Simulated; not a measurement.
# States layer by layer in Y/Ni(111)

The density of states of Y/Ni(111), projected onto the atoms of each layer (PBE-D3(BJ), 7 × 7 k-points in the plane). Symbols along the top name the layers, the dashed line is the Fermi level. The brightest or darkest 1 % of values share one colour.

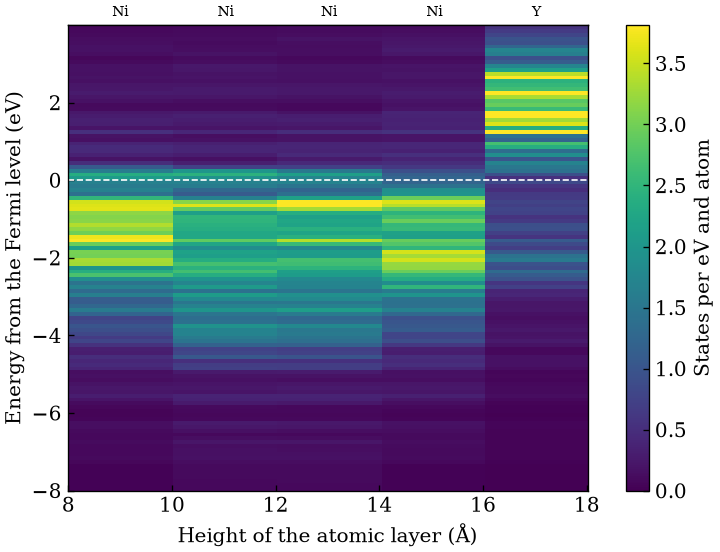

Within 1 eV of the Fermi level the Ni layer at 9.0 Å has the most states, 1.77 per eV and atom, and the Y layer at 17.0 Å (one atom a cell, where full layers have four) the fewest, 1.11. There is one Y atom to 21.5 Å² of surface. Y sits on the upper face alone, in hcp hollows; whether it would rather sit elsewhere isn't told here. The lower face is bare.

Values given without a source come from calculations.

Cost of the run (relaxation of atoms and DOS, PBE-D3(BJ), spin-polarised, YNi16, 17 atoms, k-mesh 7×7×1, cutoff 420 eV): 18 min of wall time on 4 threads of Arm Neoverse V1, shared host.
